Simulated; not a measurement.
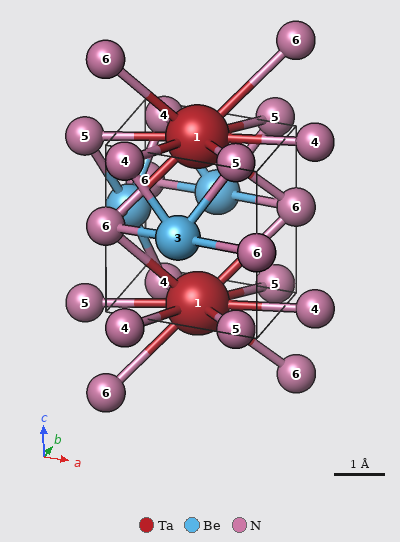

**Figure 1.** The starting structure (ball-and-stick view of the cell of the calculation, seen slightly off an axis; bonded neighbours outside the cell are drawn too; atoms are numbered from 1 in the order of the input). An atom can appear more than once, as a periodic image.

## Geometry relaxation of TaBe2N3 (part 1 of 3)

- system: TaBe2N3 (P1, 6 atoms in the cell)
- method: DFT, PBEsol, plane waves, PAW, no spin polarisation

The structure was built on a prototype by a generator; it need not be a known phase. Figures and captions count atoms from 1; the log counts them from 0 in places.

## Input file
```yaml
crystal:
  lattice:
    - [2.0471661813, -3.49584777, 0.0444023908]
    - [2.0609114096, 3.5036551014, -0.0139514658]
    - [0.0265732949, -0.028924452, 3.5016165452]
  atoms:
    - { symbol: Ta, position: [0.4821598579, 0.4809489544, -0.003090385] }
    - { symbol: Be, position: [0.0175364436, 0.5080653972, 0.4970406762] }
    - { symbol: Be, position: [0.4800221649, -0.0078662644, 0.5231552837] }
    - { symbol: "N", position: [0.1730537205, 0.8154272297, -0.0178230632] }
    - { symbol: "N", position: [0.8125372851, 0.1862629713, -0.0257018847] }
    - { symbol: "N", position: [-0.0006007231, -0.0001455316, 0.51458657] }
kpoints:
  mp_grid: { grid: [6, 6, 6] }
hamiltonian:
  xc: pbesol
scf:
  occupations: { method: fermi_dirac, width: 0.05 }
relax:
  f_tol: 0.01
  cell: {}
  max_steps: 120
```

Launch command:
```bash
dft run input.yaml --threads 2 --pin off --max-ram 2211MiB --backend cpu --events-out ev --progress --plain --runs-dir out
```

## Log
```
Engine: dft, aarch64-unknown-linux-gnu
Pseudopotentials: kind: paw
Pseudopotential: Ta, paw, valence charge 13, recommended cutoff 420 eV (normal), Ta.paw
Pseudopotential: Be, paw, valence charge 2, recommended cutoff 420 eV (normal), Be.paw
Pseudopotential: N, paw, valence charge 5, recommended cutoff 420 eV (normal), N.paw
Functional definition: PBEsol
  exchange = pbesol_x
  correlation = pbesol_c
Crystal: 6 atoms, lattice volume = 50.337 Å³
Basis set: ecut = 420 eV, 965 PW (Γ), exchange–correlation on 60×60×48 points (8 copies of the dense FFT grid, shifted against one another)
Bands: 22, of which v1, the nominal top of the filled ones, is band 16 counted from 1 (15 counted from 0)
Symmetry: 1 space group operations
Space group: P1 (ITA 1), of the structure as read, at distance tolerance 3.7e-5 Å
k-points: 112 of 216 (time reversal used)
Non-local potential: Ta, projectors of the file, l = 0: 3, l = 1: 2, l = 2: 2, l = 3: 1
Non-local potential: Be, projectors of the file, l = 0: 2, l = 1: 2, l = 2: 1
Non-local potential: N, projectors of the file, l = 0: 2, l = 1: 2, l = 2: 1
PAW form: soft (Blöchl's): semilocal exchange-correlation on the pseudo side does not see the compensation charge
PAW frozen core: Ta, regenerated for the run's functional, and the local potential with it (the file was generated under x = pbe(κ = 0.804, μ = 0.2195149727645171), c = pbe(β = 0.06672455060314922))
PAW frozen core: Be, regenerated for the run's functional, and the local potential with it (the file was generated under x = pbe(κ = 0.804, μ = 0.2195149727645171), c = pbe(β = 0.06672455060314922))
PAW frozen core: N, regenerated for the run's functional, and the local potential with it (the file was generated under x = pbe(κ = 0.804, μ = 0.2195149727645171), c = pbe(β = 0.06672455060314922))
PAW one-centre angular grid: Ta, 590 points (default); XC on 64 Gauss nodes
PAW one-centre angular grid: Be, 110 points (default); XC on 64 Gauss nodes
PAW one-centre angular grid: N, 110 points (default); XC on 64 Gauss nodes
Initial density: superposition of atomic densities (neutral atoms: chi_scale 0, normalization atom), corrected by the library's trained network
Initial wavefunctions: pseudopotential atomic-orbital guess
Functional: x = pbesol(κ = 0.804, μ = 0.12345679012345678), c = pbesol(β = 0.046)
SCF iter   1: F=—  HF=-11118.578896 eV  |F-HF|=—  |Δ(HF+E_count)|=         —  Δρ=1.97e-2  dr2=2.88e-1  ethr=1.77e-3  ⟨swp⟩=5.7  Hψ=12554  notcnv=0
preconditioner: auto → Kerker (q_TF=auto, 2.530 Å⁻¹)  [metal: Δε(μ)=0.021 eV  Ē_g=9.593 eV  σ=0.050 eV  W_gap=0.10  n_scr=16 (ndim 8)  ℏωp=25.6 eV  f_vac=0.000  D(μ)=2.03/eV (n_scr^D=20)]
SCF iter   2: F=—  HF=-11118.544867 eV  |F-HF|=—  |Δ(HF+E_count)|=   3.40e-2  Δρ=1.03e-2  dr2=8.37e-2  ethr=9.01e-4  ⟨swp⟩=1.0  Hψ=3361  notcnv=0
SCF iter   3: F=—  HF=-11118.529746 eV  |F-HF|=—  |Δ(HF+E_count)|=   1.51e-2  Δρ=1.51e-3  dr2=2.06e-3  ethr=2.61e-4  ⟨swp⟩=2.4  Hψ=3590  notcnv=0  defer=59
SCF iter   4: F=—  HF=-11118.529194 eV  |F-HF|=—  |Δ(HF+E_count)|=   5.52e-4  Δρ=3.35e-4  dr2=3.41e-5  ethr=6.45e-6  ⟨swp⟩=2.1  Hψ=3412  notcnv=0  defer=59
SCF iter   5: F=—  HF=-11118.529183 eV  |F-HF|=—  |Δ(HF+E_count)|=   1.10e-5  Δρ=7.91e-5  dr2=4.10e-6  ethr=1.07e-7  ⟨swp⟩=2.0  Hψ=3764  notcnv=0  defer=59
SCF iter   6: F=—  HF=-11118.529183 eV  |F-HF|=—  |Δ(HF+E_count)|=   8.00e-7  Δρ=1.89e-5  dr2=2.67e-7  ethr=1.28e-8  ⟨swp⟩=2.1  Hψ=4001  notcnv=0  defer=59
SCF iter   7: F=-11118.529182 eV  HF=-11118.529182 eV  |F-HF|=3.02e-9  |Δ(HF+E_count)|=   5.47e-8  Δρ=2.98e-6  dr2=5.14e-9  ethr=3.13e-10  ⟨swp⟩=4.0  Hψ=7590  notcnv=0
SCF 1 converged in 7 iterations: F = -11118.529182 eV  dr2 = 5.14e-9
  greatest PAW one-centre occupation: 1.000 electrons in one spin orbital (limit 2), on the Ta atom at site 0 (counted from 0), in its partial waves of l = 0
relax step   1: F+E_penalty+E_count = -11118.52918248 eV  Δ(F+E_penalty+E_count) = +0.000e0 eV  max|allowed force component| = 1.272e0 eV/Å  Δτ_max = 0.0000 Å  P = -7.832 GPa  Ω = 50.337 Å³  (7 SCF iters, dr2 threshold 1.00e-7 eV, accepted)
Crystal: 6 atoms, lattice volume = 48.421 Å³
Basis set: ecut = 420 eV, 943 PW (Γ), exchange–correlation on 60×60×48 points (8 copies of the dense FFT grid, shifted against one another)
Initial density: handed on by an earlier stage of this run
Initial wavefunctions: those handed on with the density
iter 1 solved again at ethr=1.93e-4 eV; its pass at ethr=3.10e-3 eV (dr2=6.17e-2 eV) is discarded
SCF iter   1: F=—  HF=-11118.846306 eV  |F-HF|=—  |Δ(HF+E_count)|=         —  Δρ=1.10e-2  dr2=6.21e-2  ethr=1.93e-4  ⟨swp⟩=1.1  Hψ=15647  notcnv=0
preconditioner: auto → Kerker (q_TF=auto, 2.546 Å⁻¹)  [metal: Δε(μ)=0.022 eV  Ē_g=10.008 eV  σ=0.050 eV  W_gap=0.11  n_scr=12 (ndim 8)  ℏωp=26.1 eV  f_vac=0.000  D(μ)=1.38/eV (n_scr^D=8)]
SCF iter   2: F=—  HF=-11118.834957 eV  |F-HF|=—  |Δ(HF+E_count)|=   1.13e-2  Δρ=6.23e-3  dr2=2.36e-2  ethr=1.93e-4  ⟨swp⟩=1.0  Hψ=2464  notcnv=0
SCF iter   3: F=—  HF=-11118.827274 eV  |F-HF|=—  |Δ(HF+E_count)|=   7.68e-3  Δρ=8.41e-4  dr2=3.79e-4  ethr=7.36e-5  ⟨swp⟩=2.1  Hψ=3975  notcnv=0
SCF iter   4: F=—  HF=-11118.827165 eV  |F-HF|=—  |Δ(HF+E_count)|=   1.09e-4  Δρ=1.38e-4  dr2=5.17e-6  ethr=1.18e-6  ⟨swp⟩=2.0  Hψ=3482  notcnv=0
iter 5 did not close the SCF: its close was put off for the readings that it lacked (scf_convergence_deferred on its scf_iter line)
SCF iter   5: F=-11118.827165 eV  HF=-11118.827165 eV  |F-HF|=1.36e-7  |Δ(HF+E_count)|=   7.94e-8  Δρ=2.46e-5  dr2=3.00e-7  ethr=1.62e-8  ⟨swp⟩=2.7  Hψ=4193  notcnv=0
SCF iter   6: F=-11118.827165 eV  HF=-11118.827165 eV  |F-HF|=7.01e-9  |Δ(HF+E_count)|=   5.78e-8  Δρ=4.29e-6  dr2=1.10e-8  ethr=9.36e-10  ⟨swp⟩=2.0  Hψ=8690  notcnv=0
SCF 2 converged in 6 iterations: F = -11118.827165 eV  dr2 = 1.10e-8
relax step   2: F+E_penalty+E_count = -11118.82716504 eV  Δ(F+E_penalty+E_count) = -2.980e-1 eV  max|allowed force component| = 1.291e0 eV/Å  Δτ_max = 0.0816 Å  P = -0.426 GPa  Ω = 48.421 Å³  energy of the carried Pulay correction = +6.428e-3 eV  (6 SCF iters, dr2 threshold 6.00e-7 eV, accepted)
[... from here on the SCF iterations and repeated set-up lines of each step are left out, up to the last step ...]
SCF 3 converged in 6 iterations: F = -11119.290322 eV  dr2 = 2.05e-8
relax step   3: F+E_penalty+E_count = -11119.29032215 eV  Δ(F+E_penalty+E_count) = -4.632e-1 eV  max|allowed force component| = 2.704e0 eV/Å  Δτ_max = 0.1945 Å  P = +8.037 GPa  Ω = 46.875 Å³  energy of the carried Pulay correction = +1.180e-2 eV  (6 SCF iters, dr2 threshold 6.00e-7 eV, accepted)
SCF 4 converged in 6 iterations: F = -11120.138751 eV  dr2 = 6.45e-8
relax step   4: F+E_penalty+E_count = -11120.13875064 eV  Δ(F+E_penalty+E_count) = -8.484e-1 eV  max|allowed force component| = 2.957e0 eV/Å  Δτ_max = 0.2000 Å  P = +12.107 GPa  Ω = 46.623 Å³  energy of the carried Pulay correction = +1.269e-2 eV  (6 SCF iters, dr2 threshold 6.00e-7 eV, accepted)
SCF 5 converged in 6 iterations: F = -11120.948805 eV  dr2 = 1.13e-7
relax step   5: F+E_penalty+E_count = -11120.94880517 eV  Δ(F+E_penalty+E_count) = -8.101e-1 eV  max|allowed force component| = 2.121e0 eV/Å  Δτ_max = 0.1835 Å  P = +16.248 GPa  Ω = 46.986 Å³  energy of the carried Pulay correction = +1.141e-2 eV  (6 SCF iters, dr2 threshold 6.00e-7 eV, accepted)
SCF 6 converged in 6 iterations: F = -11121.965402 eV  dr2 = 1.45e-7
relax step   6: F+E_penalty+E_count = -11121.96540161 eV  Δ(F+E_penalty+E_count) = -1.017e0 eV  max|allowed force component| = 1.239e0 eV/Å  Δτ_max = 0.1952 Å  P = +6.294 GPa  Ω = 49.698 Å³  energy of the carried Pulay correction = +2.115e-3 eV  (6 SCF iters, dr2 threshold 6.00e-7 eV, accepted)
SCF 7 converged in 6 iterations: F = -11122.817997 eV  dr2 = 1.11e-7
relax step   7: F+E_penalty+E_count = -11122.81799679 eV  Δ(F+E_penalty+E_count) = -8.526e-1 eV  max|allowed force component| = 1.391e0 eV/Å  Δτ_max = 0.2000 Å  P = +3.662 GPa  Ω = 50.588 Å³  energy of the carried Pulay correction = -8.245e-4 eV  (6 SCF iters, dr2 threshold 6.00e-7 eV, accepted)
SCF 8 converged in 7 iterations: F = -11123.502717 eV  dr2 = 6.65e-8
relax step   8: F+E_penalty+E_count = -11123.50271736 eV  Δ(F+E_penalty+E_count) = -6.847e-1 eV  max|allowed force component| = 1.875e0 eV/Å  Δτ_max = 0.1793 Å  P = +5.248 GPa  Ω = 52.470 Å³  energy of the carried Pulay correction = -6.873e-3 eV  (7 SCF iters, dr2 threshold 6.00e-7 eV, accepted)
SCF 9 converged in 6 iterations: F = -11124.055249 eV  dr2 = 2.68e-7
relax step   9: F+E_penalty+E_count = -11124.05524925 eV  Δ(F+E_penalty+E_count) = -5.525e-1 eV  max|allowed force component| = 1.001e0 eV/Å  Δτ_max = 0.1095 Å  P = -0.506 GPa  Ω = 54.358 Å³  energy of the carried Pulay correction = -1.273e-2 eV  (6 SCF iters, dr2 threshold 6.00e-7 eV, accepted)
SCF 10 converged in 6 iterations: F = -11124.531781 eV  dr2 = 2.17e-7
relax step  10: F+E_penalty+E_count = -11124.53178059 eV  Δ(F+E_penalty+E_count) = -4.765e-1 eV  max|allowed force component| = 5.469e-1 eV/Å  Δτ_max = 0.0656 Å  P = -0.285 GPa  Ω = 55.066 Å³  energy of the carried Pulay correction = -1.487e-2 eV  (6 SCF iters, dr2 threshold 6.00e-7 eV, accepted)
SCF 11 converged in 6 iterations: F = -11124.900029 eV  dr2 = 1.85e-7
relax step  11: F+E_penalty+E_count = -11124.90002850 eV  Δ(F+E_penalty+E_count) = -3.682e-1 eV  max|allowed force component| = 4.469e-1 eV/Å  Δτ_max = 0.0743 Å  P = -0.342 GPa  Ω = 56.141 Å³  energy of the carried Pulay correction = -1.806e-2 eV  (6 SCF iters, dr2 threshold 6.00e-7 eV, accepted)
SCF 12 converged in 7 iterations: F = -11125.393087 eV  dr2 = 3.17e-7
relax step  12: F+E_penalty+E_count = -11125.39308708 eV  Δ(F+E_penalty+E_count) = -4.931e-1 eV  max|allowed force component| = 1.372e0 eV/Å  Δτ_max = 0.1816 Å  P = -0.525 GPa  Ω = 59.060 Å³  energy of the carried Pulay correction = -2.643e-2 eV  (7 SCF iters, dr2 threshold 6.00e-7 eV, accepted)
SCF 13 converged in 8 iterations: F = -11125.838642 eV  dr2 = 2.76e-7
relax step  13: F+E_penalty+E_count = -11125.83864209 eV  Δ(F+E_penalty+E_count) = -4.456e-1 eV  max|allowed force component| = 9.045e-1 eV/Å  Δτ_max = 0.1642 Å  P = +10.040 GPa  Ω = 60.135 Å³  energy of the carried Pulay correction = -2.940e-2 eV  (8 SCF iters, dr2 threshold 6.00e-7 eV, accepted)
SCF 14 converged in 8 iterations: F = -11126.081182 eV  dr2 = 3.64e-7
relax step  14: F+E_penalty+E_count = -11126.08118199 eV  Δ(F+E_penalty+E_count) = -2.425e-1 eV  max|allowed force component| = 1.628e0 eV/Å  Δτ_max = 0.0962 Å  P = -2.521 GPa  Ω = 64.106 Å³  energy of the carried Pulay correction = -3.989e-2 eV  (8 SCF iters, dr2 threshold 6.00e-7 eV, accepted)
SCF 15 converged in 8 iterations: F = -11125.979383 eV  dr2 = 1.12e-7
relax step  15: F+E_penalty+E_count = -11125.97938263 eV  Δ(F+E_penalty+E_count) = +1.018e-1 eV  max|allowed force component| = 2.743e0 eV/Å  Δτ_max = 0.1312 Å  P = -2.586 GPa  Ω = 66.489 Å³  energy of the carried Pulay correction = -4.585e-2 eV  (8 SCF iters, dr2 threshold 6.00e-7 eV, rejected (line search))
SCF 16 converged in 12 iterations: F = -11126.198696 eV  dr2 = 4.12e-11
relax step  16: F+E_penalty+E_count = -11126.19869620 eV  Δ(F+E_penalty+E_count) = -1.175e-1 eV  max|allowed force component| = 1.481e0 eV/Å  Δτ_max = 0.0512 Å  P = -1.138 GPa  Ω = 63.352 Å³  energy of the carried Pulay correction = -3.795e-2 eV  (12 SCF iters, accepted)
SCF 17 converged in 7 iterations: F = -11126.290680 eV  dr2 = 3.97e-7
relax step  17: F+E_penalty+E_count = -11126.29068033 eV  Δ(F+E_penalty+E_count) = -9.198e-2 eV  max|allowed force component| = 2.060e-1 eV/Å  Δτ_max = 0.0608 Å  P = -0.652 GPa  Ω = 62.628 Å³  energy of the carried Pulay correction = -3.607e-2 eV  (7 SCF iters, dr2 threshold 6.00e-7 eV, accepted)
SCF 18 converged in 6 iterations: F = -11126.367525 eV  dr2 = 1.32e-7
relax step  18: F+E_penalty+E_count = -11126.36752526 eV  Δ(F+E_penalty+E_count) = -7.684e-2 eV  max|allowed force component| = 4.091e-1 eV/Å  Δτ_max = 0.1145 Å  P = -1.070 GPa  Ω = 61.459 Å³  energy of the carried Pulay correction = -3.298e-2 eV  (6 SCF iters, dr2 threshold 6.00e-7 eV, accepted)
SCF 19 converged in 6 iterations: F = -11126.553928 eV  dr2 = 1.65e-7
relax step  19: F+E_penalty+E_count = -11126.55392766 eV  Δ(F+E_penalty+E_count) = -1.864e-1 eV  max|allowed force component| = 6.632e-1 eV/Å  Δτ_max = 0.1443 Å  P = -2.530 GPa  Ω = 59.609 Å³  energy of the carried Pulay correction = -2.795e-2 eV  (6 SCF iters, dr2 threshold 6.00e-7 eV, accepted)
SCF 20 converged in 6 iterations: F = -11127.003785 eV  dr2 = 2.15e-7
relax step  20: F+E_penalty+E_count = -11127.00378515 eV  Δ(F+E_penalty+E_count) = -4.499e-1 eV  max|allowed force component| = 1.038e0 eV/Å  Δτ_max = 0.1481 Å  P = -4.552 GPa  Ω = 57.128 Å³  energy of the carried Pulay correction = -2.094e-2 eV  (6 SCF iters, dr2 threshold 6.00e-7 eV, accepted)
SCF 21 converged in 6 iterations: F = -11127.656031 eV  dr2 = 5.79e-7
relax step  21: F+E_penalty+E_count = -11127.65603114 eV  Δ(F+E_penalty+E_count) = -6.522e-1 eV  max|allowed force component| = 1.055e0 eV/Å  Δτ_max = 0.1762 Å  P = -1.278 GPa  Ω = 53.703 Å³  energy of the carried Pulay correction = -1.072e-2 eV  (6 SCF iters, dr2 threshold 6.00e-7 eV, accepted)
SCF 22 converged in 6 iterations: F = -11127.972457 eV  dr2 = 1.67e-7
relax step  22: F+E_penalty+E_count = -11127.97245735 eV  Δ(F+E_penalty+E_count) = -3.164e-1 eV  max|allowed force component| = 1.177e0 eV/Å  Δτ_max = 0.2000 Å  P = +2.166 GPa  Ω = 52.286 Å³  energy of the carried Pulay correction = -6.291e-3 eV  (6 SCF iters, dr2 threshold 6.00e-7 eV, accepted)
SCF 23 converged in 6 iterations: F = -11128.278140 eV  dr2 = 1.61e-7
relax step  23: F+E_penalty+E_count = -11128.27813959 eV  Δ(F+E_penalty+E_count) = -3.057e-1 eV  max|allowed force component| = 9.883e-1 eV/Å  Δτ_max = 0.1955 Å  P = +1.560 GPa  Ω = 52.030 Å³  energy of the carried Pulay correction = -5.478e-3 eV  (6 SCF iters, dr2 threshold 6.00e-7 eV, accepted)
SCF 24 converged in 6 iterations: F = -11128.507398 eV  dr2 = 1.85e-7
relax step  24: F+E_penalty+E_count = -11128.50739828 eV  Δ(F+E_penalty+E_count) = -2.293e-1 eV  max|allowed force component| = 3.081e-1 eV/Å  Δτ_max = 0.1943 Å  P = -3.283 GPa  Ω = 51.676 Å³  energy of the carried Pulay correction = -4.347e-3 eV  (6 SCF iters, dr2 threshold 6.00e-7 eV, accepted)
SCF 25 converged in 6 iterations: F = -11128.545338 eV  dr2 = 4.62e-8
relax step  25: F+E_penalty+E_count = -11128.54533836 eV  Δ(F+E_penalty+E_count) = -3.794e-2 eV  max|allowed force component| = 1.825e-1 eV/Å  Δτ_max = 0.0785 Å  P = +0.192 GPa  Ω = 50.722 Å³  energy of the carried Pulay correction = -1.262e-3 eV  (6 SCF iters, dr2 threshold 6.00e-7 eV, accepted)
SCF 26 converged in 6 iterations: F = -11128.548685 eV  dr2 = 1.84e-9
relax step  26: F+E_penalty+E_count = -11128.54868483 eV  Δ(F+E_penalty+E_count) = -3.346e-3 eV  max|allowed force component| = 9.079e-2 eV/Å  Δτ_max = 0.0225 Å  P = +0.439 GPa  Ω = 50.758 Å³  energy of the carried Pulay correction = -1.381e-3 eV  (6 SCF iters, dr2 threshold 6.00e-7 eV, accepted)
SCF 27 converged in 6 iterations: F = -11128.548734 eV  dr2 = 3.22e-10
relax step  27: F+E_penalty+E_count = -11128.54873426 eV  Δ(F+E_penalty+E_count) = -4.943e-5 eV  max|allowed force component| = 1.309e-2 eV/Å  Δτ_max = 0.0098 Å  P = -0.090 GPa  Ω = 50.834 Å³  energy of the carried Pulay correction = -1.628e-3 eV  (6 SCF iters, dr2 threshold 6.00e-7 eV, accepted)
SCF 28 converged in 6 iterations: F = -11128.548813 eV  dr2 = 1.11e-11
relax step  28: F+E_penalty+E_count = -11128.54881335 eV  Δ(F+E_penalty+E_count) = -7.909e-5 eV  max|allowed force component| = 2.813e-3 eV/Å  Δτ_max = 0.0016 Å  P = +0.005 GPa  Ω = 50.819 Å³  energy of the carried Pulay correction = -1.579e-3 eV  (6 SCF iters, dr2 threshold 1.01e-7 eV, accepted)
SCF 29 converged in 8 iterations: F = -11128.830957 eV  dr2 = 8.37e-13
relax step  29: F+E_penalty+E_count = -11128.83095722 eV  Δ(F+E_penalty+E_count) = -2.821e-1 eV  max|allowed force component| = 1.526e-2 eV/Å  Δτ_max = 0.0000 Å  P = +4.993 GPa  Ω = 50.819 Å³  stress off target by 9.80e0 GPa  SCF on the basis re-selected at this cell (its energy is not comparable with the rows above)  (8 SCF iters)
SCF 30 converged in 6 iterations: F = -11128.868665 eV  dr2 = 7.19e-8
relax step  30: F+E_penalty+E_count = -11128.86866496 eV  Δ(F+E_penalty+E_count) = -3.771e-2 eV  max|allowed force component| = 8.637e-2 eV/Å  Δτ_max = 0.0306 Å  P = +0.316 GPa  Ω = 51.749 Å³  energy of the carried Pulay correction = -3.682e-3 eV  (6 SCF iters, dr2 threshold 6.00e-7 eV, accepted)
SCF 31 converged in 6 iterations: F = -11128.869497 eV  dr2 = 3.56e-9
```

The PBEsol relaxation behind this (6 atoms in its input) took 3.5 min on 2 threads of Arm Neoverse V1, with a peak memory of 0.45 GiB. The host was shared with other jobs. The program was a development build.
